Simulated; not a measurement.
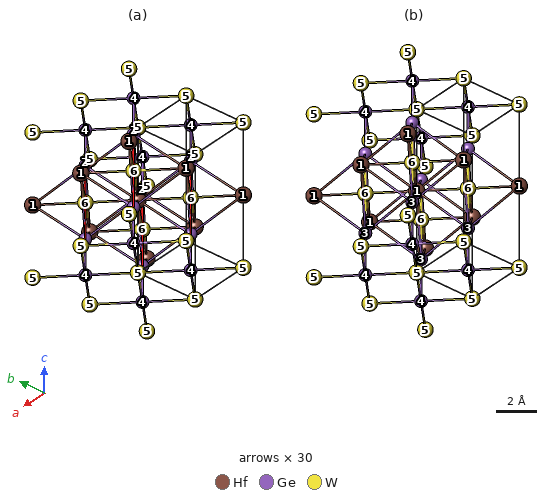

The structure of solid HfGe3W2 (a generated structure, set up in P4/mmm) (coarse preliminary run) before (left) and after (right) a relaxation, at one scale. The red arrows give the displacements (the part carried along by the change of the cell is left out), magnified 30 times.

A ball-and-stick model of the cell of the calculation, repeated 2 × 2 × 1 with one cell outlined, seen from a free direction.

Theory: DFT PBE, scalar-relativistic, plane waves, PAW.

Input file:
```yaml
crystal:
  lattice:
    - [3.78852485, 0.0, 0.0]
    - [0.0, 3.78852485, 0.0]
    - [0.0, 0.0, 8.8525906]
  atoms:
    - { symbol: Hf, position: [0.0, 0.0, 0.5] }
    - { symbol: Ge, position: [0.5, 0.5, 0.75114083] }
    - { symbol: Ge, position: [0.5, 0.5, 0.24885917] }
    - { symbol: Ge, position: [0.5, 0.5, 0.0] }
    - { symbol: W, position: [0.0, 0.0, 0.0] }
    - { symbol: W, position: [0.5, 0.5, 0.5] }
basis:
  ecutwfc: 420
kpoints:
  mp_grid: { grid: [4, 4, 2] }
hamiltonian:
  xc: pbe
scf:
  occupations: { method: gaussian, width: 0.1 }
  lower_state_search: "off"
output:
  forces: true
  stress: true
  eigenvalues: true
relax:
  adjacent_minimum: "off"
  f_tol: 0.04
  max_steps: 70
  cell: { stress_tol: 0.4 }
```

Command:
```bash
dft run input.yaml --threads 1 --pin off --max-ram 2560MiB --backend cpu --events-out ev --progress --plain --runs-dir out
```

Describe what moved and what it gained.

The largest moves relative to the cell, 0.073 Å, are those of Ge2 and Ge3. Ge3 goes along +c. W and Hf stay in place. Cell: a = b 3.789 → 3.692 Å (−2.5 %), c 8.853 → 9.950 Å (+12.4 %). Volume +6.8 %. Some distances before and after: Ge2–Ge4 2.203 → 2.549 Å, Ge2–W6 2.223 → 2.426 Å, Hf1–Ge2 3.481 → 3.564 Å, Ge4–W5 2.679 → 2.611 Å. Bond angles that change, for instance: Hf1–Ge3–Hf1 100.6° → 94.2°, Hf1–Ge3–Hf1 65.9° → 62.4°, Hf1–Ge3–Ge4 129.7° → 132.9°. The space group stays P4/mmm (No. 123). Over 5 accepted moves (6 points after the start) the energy falls by 1.456 eV per cell of the calculation. Largest force component: 1.4 eV/Å at the start, 0.00094 eV/Å at the end. The pressure goes from 8.60 to 0.12 GPa. At 1 point the geometry stayed and the basis and grid were re-selected for the new cell (energy shift of 8.8 meV per cell of the calculation at most each time).

Limits of the set-up: the k-point mesh may be coarse for a cell with partly filled bands.

The PBE cell relaxation behind this (6 atoms in its input) took 50 s of wall time on one thread of Arm Neoverse V1, with a peak memory of 0.41 GiB. The host was shared with other jobs. The program was a development build.
